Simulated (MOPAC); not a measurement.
# C2H3ClFN (SMILES C/N=C(\F)Cl): RM1

Aim: a structure relaxation of C2H3ClFN. 

Program for the calculation: MOPAC 23.2.5.

3 further runs of the same task are left out: 1 that didn't finish, 2 set aside as unsound or not needed.

## (1) The molecule

The species is C2H3ClFN (8 atoms), meant as a singlet with charge 0. SMILES: `C/N=C(\F)Cl`. All atoms were displaced at random from a relaxed shape. The run starts from this shape.

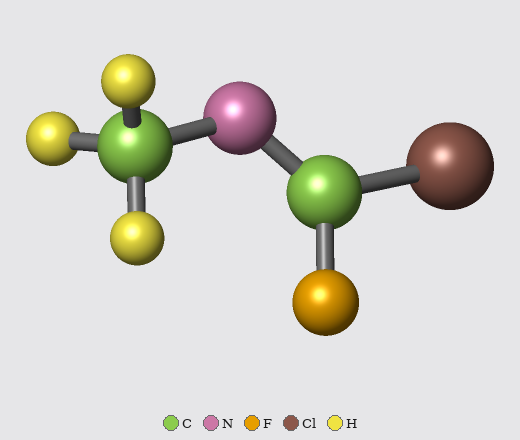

Viewed from a chosen angle; carbon green, nitrogen pink, fluorine amber, chlorine brown, hydrogen yellow.

## (2) A geometry optimisation at RM1

File c2h3clfn.mop:

```
rm1 gnorm=0.02 cycles=300 bonds ef precise disp aux(precision=9) threads=1
C2H3ClFN optimise
CN=C(F)Cl
C     -1.054659     0.321626     0.028494
N      0.333517     0.583447    -0.275752
C      1.228908    -0.272705    -0.068408
F      1.003625    -1.478059     0.412372
Cl     2.873589    -0.039355    -0.392030
H     -1.391902     1.055049     0.718274
H     -1.237873    -0.685894     0.448772
H     -1.634484     0.426110    -0.929244
```

The run is started by

```console
$ mopac c2h3clfn.mop
```

c2h3clfn.out:

```text
MOPAC v23.2.5
RM1 CALCULATION RESULTS

 *  RM1        - The RM1 Hamiltonian to be used
 *  PRECISE    - TIGHTER CRITERIA TO BE USED
 *  EF         - USE EF ROUTINE FOR MINIMUM SEARCH
 *  THREADS=1  - MULTI-THREADING NOT USED
 *  CYCLES=    - DO A MAXIMUM OF 300 STEPS
 *  GNORM      - EXIT WHEN GRADIENT NORM DROPS BELOW 0.020
 *  AUX        - OUTPUT AUXILIARY INFORMATION
 *  DISP       - PRINT DISPERSION AND HYDROGEN BOND ENERGIES
 *  BONDS      - FINAL BOND-ORDER MATRIX TO BE PRINTED
rm1 gnorm=0.02 cycles=300 bonds ef precise disp aux(precision=9) threads=1
 C2H3ClFN optimise
 CN=C(F)Cl
   ATOM   CHEMICAL          X               Y               Z
  NUMBER   SYMBOL      (ANGSTROMS)     (ANGSTROMS)     (ANGSTROMS)

     1       C         -1.05465900  *   0.32162600  *   0.02849400  *
     2       N          0.33351700  *   0.58344700  *  -0.27575200  *
     3       C          1.22890800  *  -0.27270500  *  -0.06840800  *
     4       F          1.00362500  *  -1.47805900  *   0.41237200  *
     5      Cl          2.87358900  *  -0.03935500  *  -0.39203000  *
     6       H         -1.39190200  *   1.05504900  *   0.71827400  *
     7       H         -1.23787300  *  -0.68589400  *   0.44877200  *
     8       H         -1.63448400  *   0.42611000  *  -0.92924400  *

          CARTESIAN COORDINATES

    NO.       ATOM           X           Y           Z

     1         C         -1.0547      0.3216      0.0285
     2         N          0.3335      0.5834     -0.2758
     3         C          1.2289     -0.2727     -0.0684
     4         F          1.0036     -1.4781      0.4124
     5        Cl          2.8736     -0.0394     -0.3920
     6         H         -1.3919      1.0550      0.7183
     7         H         -1.2379     -0.6859      0.4488
     8         H         -1.6345      0.4261     -0.9292

           Empirical Formula: C2 H3 N F Cl  =     8 atoms

      MOLECULAR POINT GROUP   :   Cs

      RHF CALCULATION, NO. OF DOUBLY OCCUPIED LEVELS = 15

          Geometry optimization using EF

          DIAGONAL MATRIX USED AS START HESSIAN

 CYCLE:     1 TIME:   0.000 TIME LEFT:  2.00D  GRAD.:    94.103 HEAT: -29.62826
 CYCLE:     2 TIME:   0.008 TIME LEFT:  2.00D  GRAD.:   111.274 HEAT: -29.94656
 CYCLE:     3 TIME:   0.000 TIME LEFT:  2.00D  GRAD.:    94.083 HEAT: -31.15054
 CYCLE:     4 TIME:   0.000 TIME LEFT:  2.00D  GRAD.:    62.043 HEAT: -32.09486
 CYCLE:     5 TIME:   0.000 TIME LEFT:  2.00D  GRAD.:    47.711 HEAT: -32.31146
 CYCLE:     6 TIME:   0.008 TIME LEFT:  2.00D  GRAD.:    36.792 HEAT: -32.62499
 CYCLE:     7 TIME:   0.000 TIME LEFT:  2.00D  GRAD.:    20.131 HEAT: -32.95374
 CYCLE:     8 TIME:   0.000 TIME LEFT:  2.00D  GRAD.:    13.387 HEAT: -33.05664
 CYCLE:     9 TIME:   0.000 TIME LEFT:  2.00D  GRAD.:    12.185 HEAT: -33.18707
 CYCLE:    10 TIME:   0.000 TIME LEFT:  2.00D  GRAD.:     7.366 HEAT: -33.32112
 CYCLE:    11 TIME:   0.008 TIME LEFT:  2.00D  GRAD.:     6.495 HEAT: -33.48797
 CYCLE:    12 TIME:   0.000 TIME LEFT:  2.00D  GRAD.:     9.500 HEAT: -33.54479
 CYCLE:    13 TIME:   0.000 TIME LEFT:  2.00D  GRAD.:     4.888 HEAT: -33.58798
 CYCLE:    14 TIME:   0.000 TIME LEFT:  2.00D  GRAD.:     3.072 HEAT: -33.60123
 CYCLE:    15 TIME:   0.000 TIME LEFT:  2.00D  GRAD.:     1.707 HEAT: -33.61405
 CYCLE:    16 TIME:   0.008 TIME LEFT:  2.00D  GRAD.:     1.691 HEAT: -33.62180
 CYCLE:    17 TIME:   0.000 TIME LEFT:  2.00D  GRAD.:     1.300 HEAT: -33.62560
 CYCLE:    18 TIME:   0.000 TIME LEFT:  2.00D  GRAD.:     0.738 HEAT: -33.62810
 CYCLE:    19 TIME:   0.000 TIME LEFT:  2.00D  GRAD.:     0.353 HEAT: -33.62908
 CYCLE:    20 TIME:   0.000 TIME LEFT:  2.00D  GRAD.:     0.201 HEAT: -33.62928
 CYCLE:    21 TIME:   0.000 TIME LEFT:  2.00D  GRAD.:     0.154 HEAT: -33.62933
 CYCLE:    22 TIME:   0.008 TIME LEFT:  2.00D  GRAD.:     0.126 HEAT: -33.62938
 CYCLE:    23 TIME:   0.000 TIME LEFT:  2.00D  GRAD.:     0.111 HEAT: -33.62942
 CYCLE:    24 TIME:   0.000 TIME LEFT:  2.00D  GRAD.:     0.097 HEAT: -33.62944
 CYCLE:    25 TIME:   0.000 TIME LEFT:  2.00D  GRAD.:     0.083 HEAT: -33.62945
 CYCLE:    26 TIME:   0.008 TIME LEFT:  2.00D  GRAD.:     0.081 HEAT: -33.62948
 CYCLE:    27 TIME:   0.000 TIME LEFT:  2.00D  GRAD.:     0.070 HEAT: -33.62949
 CYCLE:    28 TIME:   0.000 TIME LEFT:  2.00D  GRAD.:     0.057 HEAT: -33.62950
 CYCLE:    29 TIME:   0.000 TIME LEFT:  2.00D  GRAD.:     0.030 HEAT: -33.62951
 CYCLE:    30 TIME:   0.000 TIME LEFT:  2.00D  GRAD.:     0.007 HEAT: -33.62951

     GRADIENT =  0.00723 IS LESS THAN CUTOFF =  0.02000

 -------------------------------------------------------------------------------
 rm1 gnorm=0.02 cycles=300 bonds ef precise disp aux(precision=9) threads=1
 C2H3ClFN optimise
 CN=C(F)Cl

     GEOMETRY OPTIMISED USING EIGENVECTOR FOLLOWING (EF).
     SCF FIELD WAS ACHIEVED

                              RM1 CALCULATION

          FINAL HEAT OF FORMATION =        -33.62951 KCAL/MOL =    -140.70587 KJ/MOL

          TOTAL ENERGY            =     -31680.67152 KCAL/MOL = ELECTRONIC ENERGY + CORE-CORE REPULSION
          ENERGY OF ATOMS         =      31647.04201 KCAL/MOL
                              SUM =        -33.62951 KCAL/MOL
          DISPERSION ENERGY       =          0.00000 KCAL/MOL
                              SUM =        -33.62951 KCAL/MOL = FINAL HEAT OF FORMATION

          TOTAL ENERGY            =      -1373.80394 EV
          ELECTRONIC ENERGY       =      -3580.83196 EV
          CORE-CORE REPULSION     =       2207.02802 EV
          COSMO AREA              =        115.25 SQUARE ANGSTROMS
          COSMO VOLUME            =         99.64 CUBIC ANGSTROMS

          GRADIENT NORM           =          0.00723          =       0.00256 PER ATOM
          IONIZATION POTENTIAL    =         11.028394 EV
          HOMO LUMO ENERGIES (EV) =        -11.028 -0.515
          NO. OF FILLED LEVELS    =         15
          MOLECULAR WEIGHT        =         95.5038         POINT GROUP:  Cs

          MOLECULAR DIMENSIONS (Angstroms)

            Atom       Atom       Distance
            H     6   Cl     5     4.57526
            F     4    H     8     2.46114
            H     7    H     6     1.52135

          SCF CALCULATIONS        =         35

          WALL-CLOCK TIME         =      0.055 SECONDS
          COMPUTATION TIME        =      0.026 SECONDS

   ATOM   CHEMICAL          X               Y               Z
  NUMBER   SYMBOL      (ANGSTROMS)     (ANGSTROMS)     (ANGSTROMS)

     1       C         -1.07649863  *   0.35297397  *   0.00955375  *
     2       N          0.33748698  *   0.57311514  *  -0.27028834  *
     3       C          1.21150493  *  -0.33631214  *  -0.04741442  *
     4       F          1.05764031  *  -1.55758067  *   0.43716373  *
     5      Cl          2.88135746  *   0.00701541  *  -0.41013511  *
     6       H         -1.40730383  *   1.14242646  *   0.70844624  *
     7       H         -1.38350724  *  -0.61866423  *   0.43648954  *
     8       H         -1.63336504  *   0.49161452  *  -0.93484663  *

                             CARTESIAN COORDINATES

   1    C       -1.076498634     0.352973970     0.009553751
   2    N        0.337486981     0.573115138    -0.270288342
   3    C        1.211504934    -0.336312137    -0.047414422
   4    F        1.057640311    -1.557580673     0.437163725
   5   Cl        2.881357460     0.007015408    -0.410135109
   6    H       -1.407303825     1.142426464     0.708446244
   7    H       -1.383507235    -0.618664233     0.436489542
   8    H       -1.633365040     0.491614516    -0.934846635

           Empirical Formula: C2 H3 N F Cl  =     8 atoms

      MOLECULAR POINT GROUP   :   Cs

                  EIGENVALUES
 -43.08916 -41.39515 -37.06391 -28.97723 -23.37447 -19.71637 -18.64982 -18.56139
 -15.37241 -15.34156 -14.09225 -13.05722 -12.17421 -11.54347 -11.02839  -0.51487
   0.26567   2.95742   3.12767   3.89937   3.92254   4.48435   5.97900

              NET ATOMIC CHARGES AND DIPOLE CONTRIBUTIONS

  ATOM NO.   TYPE          CHARGE      No. of ELECS.   s-Pop       p-Pop
    1          C          -0.069904        4.0699     1.14783     2.92207
    2          N          -0.288934        5.2889     1.76452     3.52442
    3          C           0.328742        3.6713     1.15187     2.51939
    4          F          -0.159613        7.1596     1.91187     5.24774
    5         Cl          -0.069548        7.0695     1.99323     5.07632
    6          H           0.096809        0.9032     0.90319
    7          H           0.065933        0.9341     0.93407
    8          H           0.096516        0.9035     0.90348
 DIPOLE           X         Y         Z       TOTAL
 POINT-CHG.    -1.817     0.310     0.133     1.848
 HYBRID         0.040    -0.805     0.300     0.860
 SUM           -1.778    -0.495     0.433     1.895

          ATOMIC ORBITAL ELECTRON POPULATIONS

     Atom    s        px        py        pz
    1  C   1.14783   0.84604   1.03444   1.04159
    2  N   1.76452   1.05668   1.25747   1.21027
    3  C   1.15187   0.85090   0.76483   0.90366
    4  F   1.91187   1.95431   1.43159   1.86185
    5 Cl   1.99323   1.19322   1.95297   1.93012
    6  H   0.90319
    7  H   0.93407
    8  H   0.90348

          BONDING CONTRIBUTION OF EACH M.O.

  0.6653  0.0686  1.2417  1.7902  1.2745  1.3278  1.2873  0.5924  1.1340  1.6338
  1.8118  0.6898  0.1321  1.1244  1.2373 -2.0950 -2.1534 -1.9889 -1.9820 -1.9816
 -1.9614 -2.0022 -1.8463

            (VALENCIES)   BOND ORDERS

     1  C     (3.935)     2  N 0.975     7  H 0.975     6  H 0.962     8  H 0.962     5 Cl 0.035     3  C 0.021

     2  N     (3.016)     3  C 1.881     1  C 0.975     4  F 0.093     5 Cl 0.050     7  H 0.012

     3  C     (3.873)     2  N 1.881     4  F 0.971     5 Cl 0.952     8  H 0.022     6  H 0.022     1  C 0.021

     4  F     (1.121)     3  C 0.971     2  N 0.093     5 Cl 0.048

     5 Cl     (1.088)     3  C 0.952     2  N 0.050     4  F 0.048     1  C 0.035

     6  H     (0.991)     1  C 0.962     3  C 0.022

     7  H     (0.996)     1  C 0.975     2  N 0.012

     8  H     (0.991)     1  C 0.962     3  C 0.022

 *                    *
 * JOB ENDED NORMALLY *
 *                    *

 TOTAL JOB TIME:             0.05 SECONDS

 == MOPAC DONE ==
```

It took 0.08 s on 1 thread of AMD EPYC 9R45 (Zen 5), shared host.

Steps, from the record of the run:

```tsv
step	energy from the first frame kept (eV)	largest force (eV/Å)
0	0.0000	2.5419
2	-0.0660	3.0037
4	-0.1164	1.1789
6	-0.1442	0.4983
8	-0.1543	0.3302
10	-0.1674	0.1583
12	-0.1717	0.1074
14	-0.1728	0.0493
16	-0.1733	0.0300
18	-0.1735	0.0092
20	-0.1735	0.0040
22	-0.1735	0.0027
24	-0.1735	0.0021
26	-0.1735	0.0017
28	-0.1735	0.0008
29	-0.1735	0.0002
```

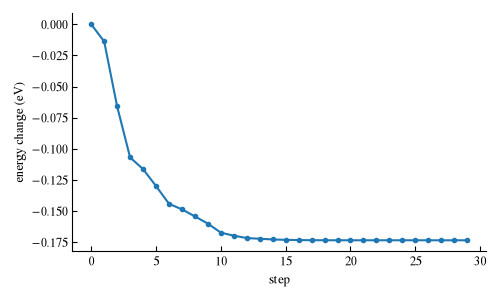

Energy along the run.

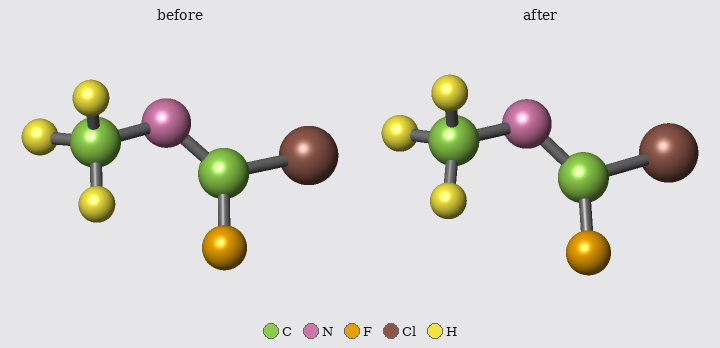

Before and after, at one scale.

After the run. Bond lengths: C1–N2 1.458 Å, N2–C3 1.281 Å, C3–F4 1.323 Å, C3–Cl5 1.743 Å, C1–H6 1.105 Å, C1–H7 1.105 Å, C1–H8 1.105 Å. Angles: C1–N2–C3 121.4°, N2–C3–F4 129.8°, N2–C3–Cl5 118.5°, F4–C3–Cl5 111.7°, N2–C1–H6 107.7°, N2–C1–H7 118.5°, N2–C1–H8 107.8°, H6–C1–H7 107.5°, H6–C1–H8 107.5°, H7–C1–H8 107.5°.

## (3) What came out

Level: RM1.

| quantity | value |
| --- | --- |
| total energy at the end | -50.48636 Eh |
| dipole moment | 1.90 D |
| HOMO energy | -11.03 eV |
| LUMO energy | -0.52 eV |
| HOMO–LUMO gap | 10.51 eV |
| heat of formation | -33.6 kcal/mol |

In words: At the final geometry: Bond lengths: C1–N2 1.458 Å, N2–C3 1.281 Å, C3–F4 1.323 Å, C3–Cl5 1.743 Å, C1–H6 1.105 Å, C1–H7 1.105 Å, C1–H8 1.105 Å. Angles: C1–N2–C3 121.4°, N2–C3–F4 129.8°, N2–C3–Cl5 118.5°, F4–C3–Cl5 111.7°, N2–C1–H6 107.7°, N2–C1–H7 118.5°, N2–C1–H8 107.8°, H6–C1–H7 107.5°, H6–C1–H8 107.5°, H7–C1–H8 107.5°. The optimisation took 29 steps and changed the energy by -0.174 eV.
